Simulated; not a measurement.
# Magnetoresistance across the layers: Ir(100) / 2 Fe(100) / 4 Ir(100) / 2 Fe(100) / Ir(100), part 3 of 3

Wanted: ballistic GMR of Ir(100) / 2 Fe(100) / 4 Ir(100) / 2 Fe(100) / Ir(100) and its neighbours in thickness.

unnamed code; plane-wave DFT, PBE, PAW files, collinear spin; ballistic transport by layer matching (Landauer), zero bias; PAW set soft_1.

So far. Step 8 (Magnetoresistance, 5-layer spacer): Parallel films pass 0.681 and antiparallel ones 0.474×10¹⁵ S/m², a magnetoresistance of 44 %: one spin passes both films easily only when they are parallel. Step 9 (Coupling energy, 5-layer spacer): The parallel state lies lower, by 21 meV per cell.

In doubt: warnings of the run leave room for a lower electronic state (steps 2, 7, 11), so energies may not be the lowest and differences between runs may mislead.

## Step 10: Parallel, 6-layer spacer, spacer layers 6

The spacer grows to 6 layers, parallel moments first.

This step: plane-wave DFT, PBE, PAW files, collinear spin; ballistic transport by layer matching (Landauer), zero bias; PAW set soft_1.

System of this step: Ir(100) / 2 Fe(100) / 6 Ir(100) / 2 Fe(100) / Ir(100). The cell holds 18 atoms: 14 Ir and 4 Fe. Its edges and angles: a = 2.715 Å, b = 2.715 Å, c = 33.267 Å, α = 90.0°, β = 90.0°, γ = 90.0°. It derives from Ir and Fe. Regions: lead, 8 atoms (8 Ir); films, 10 atoms (4 Fe and 6 Ir). The structure is stacked along c, and the current runs across the ab planes.

input.yaml reads:

```yaml
crystal:
  lattice:
    - [2.7148657757, 0.0, 0.0]
    - [0.0, 2.7148657757, 0.0]
    - [0.0, 0.0, 33.2670986058]
  atoms:
    - { symbol: Ir, position: [0.0, 0.0, 0.0288528318] }
    - { symbol: Ir, position: [0.5, 0.5, 0.0865584954] }
    - { symbol: Ir, position: [0.0, 0.0, 0.1442641589] }
    - { symbol: Ir, position: [0.5, 0.5, 0.2019698225] }
    - { symbol: Fe, position: [0.0, 0.0, 0.254837743], spin: 3.0 }
    - { symbol: Fe, position: [0.5, 0.5, 0.3028679205], spin: 3.0 }
    - { symbol: Ir, position: [0.0, 0.0, 0.3557358411] }
    - { symbol: Ir, position: [0.5, 0.5, 0.4134415046] }
    - { symbol: Ir, position: [0.0, 0.0, 0.4711471682] }
    - { symbol: Ir, position: [0.5, 0.5, 0.5288528318] }
    - { symbol: Ir, position: [0.0, 0.0, 0.5865584954] }
    - { symbol: Ir, position: [0.5, 0.5, 0.6442641589] }
    - { symbol: Fe, position: [0.0, 0.0, 0.6971320795], spin: 3.0 }
    - { symbol: Fe, position: [0.5, 0.5, 0.745162257], spin: 3.0 }
    - { symbol: Ir, position: [0.0, 0.0, 0.7980301775] }
    - { symbol: Ir, position: [0.5, 0.5, 0.8557358411] }
    - { symbol: Ir, position: [0.0, 0.0, 0.9134415046] }
    - { symbol: Ir, position: [0.5, 0.5, 0.9711471682] }
magnetization:
  spin_polarized: true
kpoints:
  mp_grid: { grid: [15, 15, 1] }
hamiltonian:
  xc: pbe
  pseudopotentials: { kind: paw, paw: { folder: soft_1 } }
scf:
  occupations: { method: fermi_dirac, width: 0.05 }
output:
  transmission:
    leads: [[0, 1]]
    kmesh: [24, 24]
    e_range: [-0.27, 0.27]
    de: 0.036
  write_potential: true
  write_density: true
  volumetric_format: npy
```

Launch:

```console
$ dft run input.yaml --threads 8 --pin off --max-ram 15360MiB --backend cpu --events-out ev --progress --plain --runs-dir out
```

Numbers of over 12 decimals in the logs are rounded to 6 here.

What it wrote:

```text
[...]
Crystal: 18 atoms, lattice volume = 245.195 Å³
Basis set: ecut = 420 eV, 4883 PW (Γ)
Bands: 189, of which v1, the nominal top of the filled ones, is band 151 counted from 1 (150 counted from 0)
Symmetry: 16 space group operations
[...]
k-points: 36 of 225
[...]
Starting moments: Σ|m| = 12 μB on 4 of 18 sites
[...]
points     : 91, standing for a mesh of 24 x 24
[...]
filled         : 13.2 meV over the level at which it is neutral
    channels       : 2.055556e0 up, 2.055556e0 down
[...]
slowest decay  : 0.0204 /Å at (0.4583, 0.2917)
  junction   : crystal 0 to crystal 0, 0.70 to 32.05 Å
    transmission   : 7.144704e-1 up, 5.169453e-1 down
[...]
resistance     : 1.0771e-3 Ω µm² beyond half of each lead's own
[key lines of the parts left out:]
SCF converged after 17 iterations
Magnetization: 9.9618 μB (155.9809 up, 146.0191 down)
Free energy (F): -185037.525116 eV
Fermi energy:    24.229990 eV
```

Wall time 3.4 min (8 threads of Intel Xeon at 2.70GHz, shared host); peak memory 3.5 GiB; 19 min of CPU time.

This step gave:

```
free energy                                                                : -185037.5251 eV
energy at zero smearing                                                    : -185037.4535 eV
Fermi energy                                                               : 24.23 eV
magnetization                                                              : 9.962 μB
absolute magnetization                                                     : 11.18 μB
step of the lead's potential                                               : 15.9 meV
estimated errors of the lead's conductance                                 : 0, 7.6, 0.2 % (band edges, k-mesh, distance from neutral)
lead conductance per cell                                                  : 2.028 G₀
conductance of the junction                                                : 6.36e14 S/m²
junction conductance per cell                                              : 0.6054 G₀
estimated errors of the junction's conductance                             : 0.3, 0, 7.4, 784, 0.4 % (energy step, band edges, k-mesh, leads' steps, distance from neutral)
area resistance that the stack adds (contact term taken off, spin by spin) : 1.077 fΩ m²
```

Per spin. The transmission, zone mean by energy, zero at the Fermi level:

| energy (eV) | T up | T down |
| --- | --- | --- |
| -0.270 | 0.863 | 0.423 |
| -0.234 | 0.803 | 0.416 |
| -0.198 | 0.787 | 0.418 |
| -0.162 | 0.732 | 0.439 |
| -0.126 | 0.721 | 0.419 |
| -0.090 | 0.744 | 0.451 |
| -0.054 | 0.748 | 0.426 |
| -0.018 | 0.736 | 0.465 |
| 0.018 | 0.714 | 0.517 |
| 0.054 | 0.699 | 0.518 |
| 0.090 | 0.687 | 0.533 |
| 0.126 | 0.672 | 0.574 |
| 0.162 | 0.661 | 0.537 |
| 0.198 | 0.678 | 0.582 |
| 0.234 | 0.671 | 0.629 |
| 0.270 | 0.685 | 0.631 |

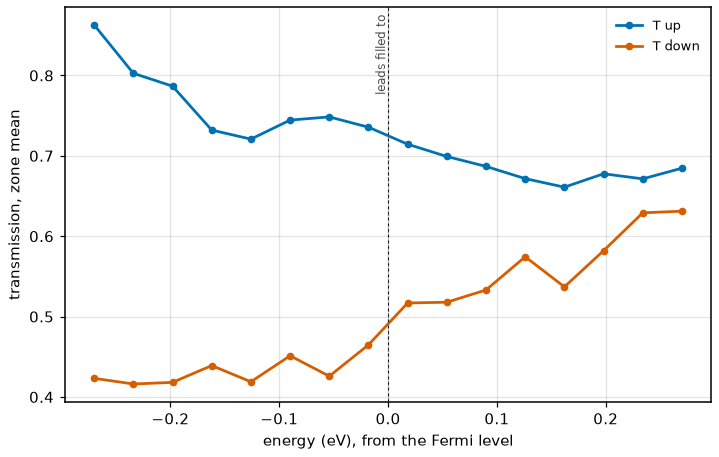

Transmission, zone mean against energy.

The conductance of the junction is 6.4e14 S/m², 34 % over the 4.7e14 S/m² of the last finished run. The estimate from the leads' steps, 784 %, is larger still.

## Step 11: Antiparallel, 6-layer spacer, spacer layers 6, alignment antiparallel

The second film's moments are reversed.

input.yaml: that of step 10 with these lines changed.

```diff
@@ -18,4 +18,4 @@
     - { symbol: Ir, position: [0.5, 0.5, 0.6442641589] }
-    - { symbol: Fe, position: [0.0, 0.0, 0.6971320795], spin: 3.0 }
-    - { symbol: Fe, position: [0.5, 0.5, 0.745162257], spin: 3.0 }
+    - { symbol: Fe, position: [0.0, 0.0, 0.6971320795], spin: -3.0 }
+    - { symbol: Fe, position: [0.5, 0.5, 0.745162257], spin: -3.0 }
     - { symbol: Ir, position: [0.0, 0.0, 0.7980301775] }
```

What it wrote:

```text
[...]
Crystal: 18 atoms, lattice volume = 245.195 Å³
Basis set: ecut = 420 eV, 4883 PW (Γ)
Bands: 189, of which v1, the nominal top of the filled ones, is band 151 counted from 1 (150 counted from 0)
Symmetry: 8 space group operations
[...]
k-points: 36 of 225
[...]
Starting moments: Σ|m| = 12 μB on 4 of 18 sites
[...]
points     : 91, standing for a mesh of 24 x 24
[...]
filled         : 5.2 meV over the level at which it is neutral
    channels       : 2.048611e0 up, 2.055556e0 down
[...]
slowest decay  : 0.0200 /Å at (0.4583, 0.2917)
  junction   : crystal 0 to crystal 0, 0.70 to 32.05 Å
    transmission   : 4.721038e-1 up, 4.729278e-1 down
[...]
resistance     : 1.5427e-3 Ω µm² beyond half of each lead's own
[key lines of the parts left out:]
SCF converged after 18 iterations
Magnetization: -0.0000 μB (151.0000 up, 151.0000 down)
Free energy (F): -185037.512617 eV
Fermi energy:    24.227922 eV
```

Run time: 4.2 min. Hardware: 8 threads; peak memory 3.6 GiB.

Numbers from this step:

- free energy: -185037.5126 eV
- energy at zero smearing: -185037.4388 eV
- absolute magnetization: 11.15 μB
- step of the lead's potential: 14.4 meV
- estimated errors of the lead's conductance: 0, 7.6, 0.1 % (band edges, k-mesh, distance from neutral)
- lead conductance per cell: 2.026 G₀
- conductance of the junction: 4.97e14 S/m²
- junction conductance per cell: 0.4727 G₀
- estimated errors of the junction's conductance: 0.3, 0.4, 11.3, 17.1, 0.2 % (energy step, band edges, k-mesh, leads' steps, distance from neutral)
- area resistance that the stack adds (contact term taken off, spin by spin): 1.543 fΩ m²

Per spin. The transmission, zone mean, T up = T down by energy, zero at the Fermi level:

| energy (eV) | transmission, zone mean, T up = T down |
| --- | --- |
| -0.270 | 0.420 |
| -0.234 | 0.441 |
| -0.198 | 0.447 |
| -0.162 | 0.422 |
| -0.126 | 0.423 |
| -0.090 | 0.450 |
| -0.054 | 0.456 |
| -0.018 | 0.471 |
| 0.018 | 0.472 |
| 0.054 | 0.470 |
| 0.090 | 0.460 |
| 0.126 | 0.497 |
| 0.162 | 0.470 |
| 0.198 | 0.465 |
| 0.234 | 0.477 |
| 0.270 | 0.480 |

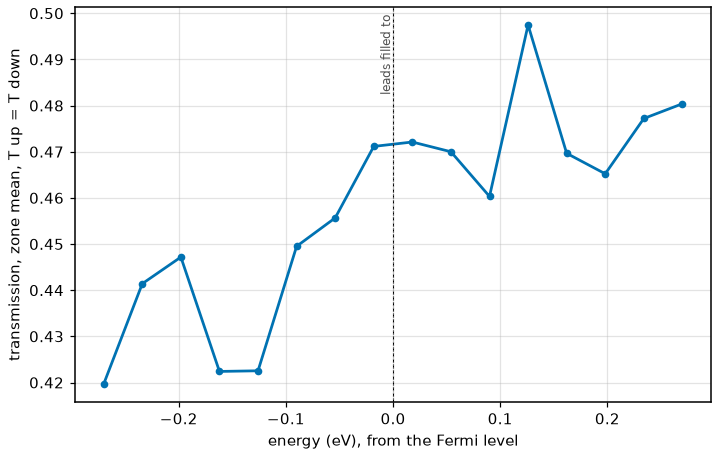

Transmission, zone mean, T up = T down against energy.

The conductance of the junction is 5.0e14 S/m², 22 % under the 6.4e14 S/m² of the last finished run.

## Step 12: The ladder

Times are for 8 threads of Intel Xeon at 2.70GHz, shared host. The series side by side:

| no. | spacer layers | alignment | conductance of the junction (S/m²) | magnetization (μB) | time | memory (GiB) |
| --- | --- | --- | --- | --- | --- | --- |
| 1 | 4 | parallel | 6.92e14 | 9.949 | 2.9 min | 2.8 |
| 2 | 4 | antiparallel | 4.60e14 | 5.74e-8 | 3.3 min | 3.0 |
| 3 | 5 | parallel | 6.81e14 | 9.755 | 3.1 min | 3.5 |
| 4 | 5 | antiparallel | 4.74e14 | 3.06e-7 | 4.1 min | 3.6 |
| 5 | 6 | parallel | 6.36e14 | 9.962 | 3.4 min | 3.5 |
| 6 | 6 | antiparallel | 4.97e14 | -5.77e-7 | 4.2 min | 3.6 |

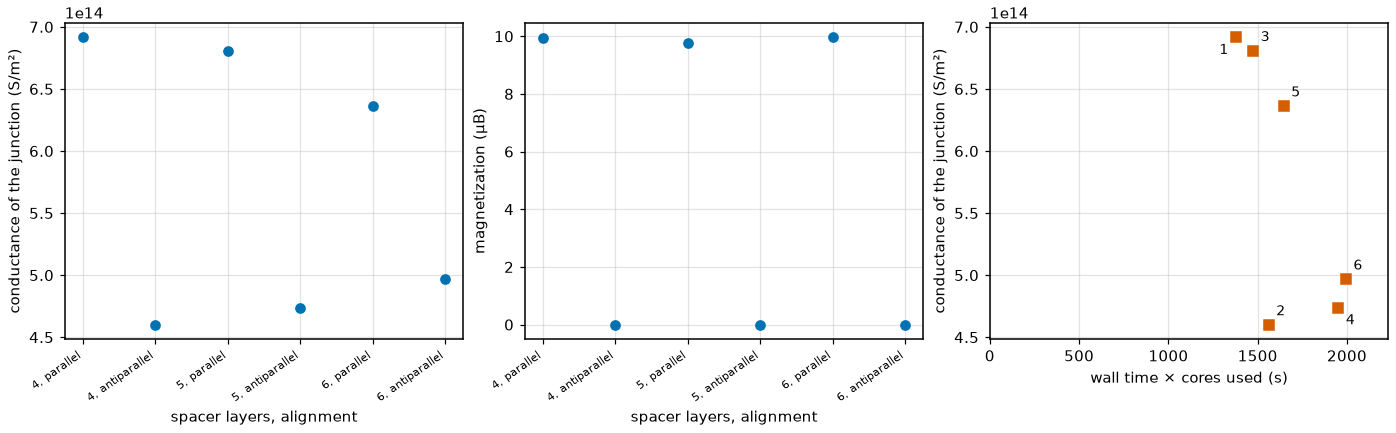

The series as plots; the last panel sets the first result against cost, with the runs numbered as in the table.

## Step 13: Magnetoresistance, 6-layer spacer

This step: plane-wave DFT, PBE, PAW files, collinear spin; ballistic transport by layer matching (Landauer), zero bias; (parallel - antiparallel) / antiparallel conductance; PAW set soft_1.

Numbers from this step:

```yaml
parallel: 6.36e14
antiparallel: 4.97e14
magnetoresistance: 28.06 %
```

Parallel films pass 0.636 and antiparallel ones 0.497×10¹⁵ S/m², a magnetoresistance of 28 %: one spin passes both films easily only when they are parallel.

## Step 14: Coupling energy, 6-layer spacer

This step: plane-wave DFT, PBE, PAW files, collinear spin; ballistic transport by layer matching (Landauer), zero bias; (E parallel - E antiparallel) / 2A, printed in mJ/m^2; PAW set soft_1.

This step gave:

| Property | Result |
| --- | --- |
| E parallel less E antiparallel | -0.01475 eV |
| coupling of the two films | -16.03 mJ/m² |

The parallel state lies lower, by 15 meV per cell.

## Step 15: Magnetoresistance against the spacer

This step: plane-wave DFT, PBE, PAW files, collinear spin; ballistic transport by layer matching (Landauer), zero bias; against the spacer's thickness; PAW set soft_1.

The magnetoresistance by spacer:

| spacer (layers) | magnetoresistance (%) |
| --- | --- |
| 4.000 | 50.3 |
| 5.000 | 43.7 |
| 6.000 | 28.1 |

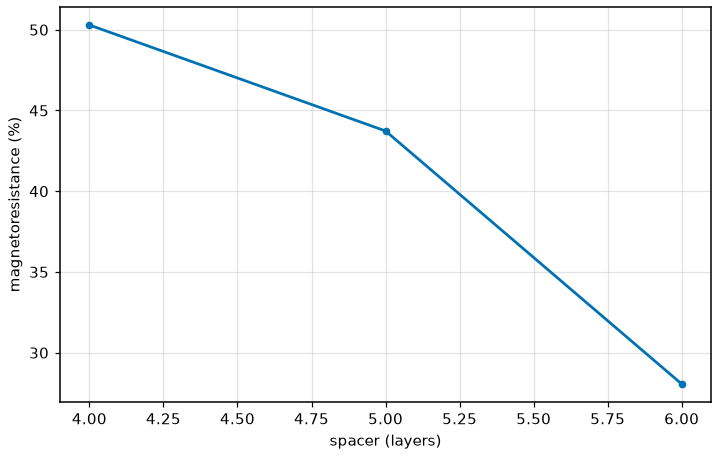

Magnetoresistance, plotted against spacer.

## Step 16: Coupling against the spacer

The coupling of the two films by spacer:

| spacer (layers) | coupling of the two films (mJ/m²) |
| --- | --- |
| 4.000 | 48.3 |
| 5.000 | -23.1 |
| 6.000 | -16.0 |

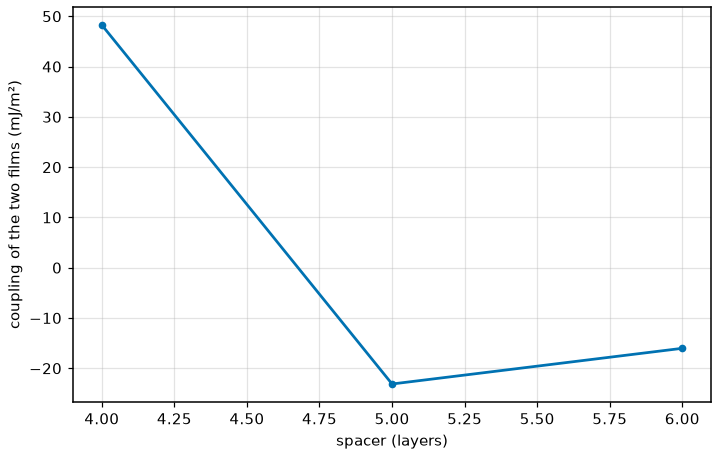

Coupling of the two films against spacer.

## Step 17: What came out

| Quantity | Value |
| --- | --- |
| magnetoresistance, 4 spacer layers | 50.3 % |
| magnetoresistance, 5 spacer layers | 43.7 % |
| magnetoresistance, 6 spacer layers | 28.1 % |
| E parallel less E antiparallel, 4 spacer layers | 44.4 meV |
| E parallel less E antiparallel, 5 spacer layers | -21.3 meV |
| E parallel less E antiparallel, 6 spacer layers | -14.7 meV |

The ballistic magnetoresistance lies between 28 and 50 % over these spacers. The energy difference changes sign 1 time along the series. Oscillations are known from such multilayers, but so few spacers, one k-point along the stack and the coupling across the lead don't show one. The cell repeats, so the films also couple across the lead, and with one k-point along the stack and this mesh differences under about 1 meV aren't converged. Interfaces are ideal and not relaxed. Spin-orbit coupling is left out, which matters for Ir. One magnetic start was tried for each arrangement, and the two spins conduct in parallel without mixing. The program's error estimates for the conductances, leads' steps apart, run from 7.2 to 12 %. The program's estimate of the error from the leads' steps alone runs to 784 %, although the steps are small; only longer leads would test it. Fe(100) is compressed by 5.3 % in plane to fit Ir(100), at its own atomic volume.

[Logs are printed without paths, hosts, clocks, repeated set-up lines and the standing remarks that a program may print on its own settings, such as how far it seeks lower states.]

[Hosts, paths, dates, database ids (printed as entryN), source tags and the programs' standing remarks are cut or masked in the printed files.]
